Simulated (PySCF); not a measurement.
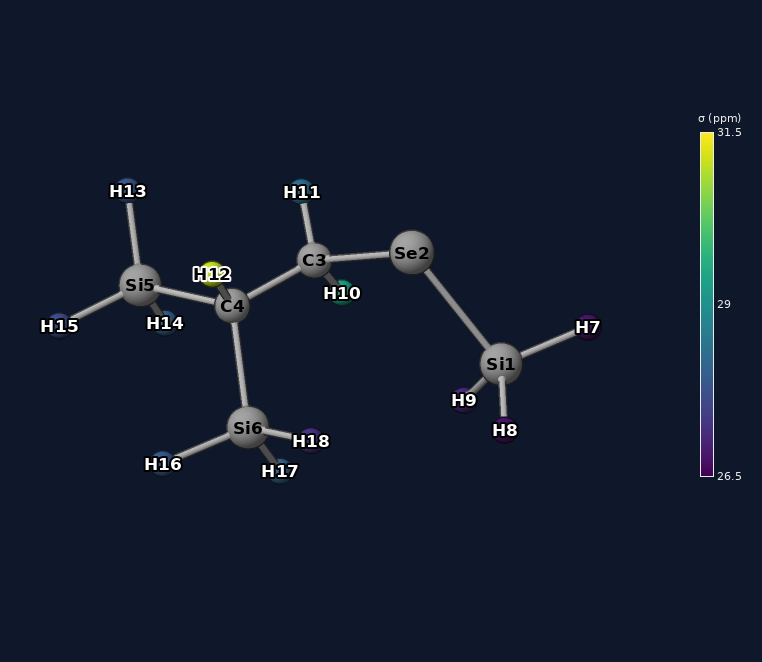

Atoms are coloured by their isotropic NMR shieldings (H only, the others grey). The computed structure is the end point of a GFN2-xTB optimisation. No frequency run is at hand to confirm it as a minimum. Properties computed with GIAO PBE0/pcSseg-1 NMR shielding, non-relativistic, gas phase (PySCF 2.14.0).

**Which H atom is the most shielded (lowest chemical shift)?**

H12 (31.04 ppm).

**Which H atom is the least shielded (highest chemical shift)?**

H7, H8 (26.80 ppm).

**How wide is the range of H shifts?**

4.24 ppm.

List the isotropic NMR shieldings of the H atoms.

| atom | σ (ppm) |
| --- | --- |
| H7 | 26.80 |
| H8 | 26.80 |
| H9 | 27.12 |
| H10 | 29.34 |
| H11 | 28.28 |
| H12 | 31.04 |
| H13 | 27.82 |
| H14 | 28.01 |
| H15 | 27.66 |
| H16 | 27.87 |
| H17 | 28.07 |
| H18 | 27.26 |

The geometry is semi-empirical. Around Se, Si such bond lengths and angles can be off by a tenth of an ångström or more and by several degrees, and values that hang on the shape move with them.

The PBE0/pcSseg-1 NMR shielding run behind this (18 atoms in its input) took 92 s of wall time on one thread of Arm Neoverse N1, with a peak memory of 1 GiB. The host was shared, so the time is rough.
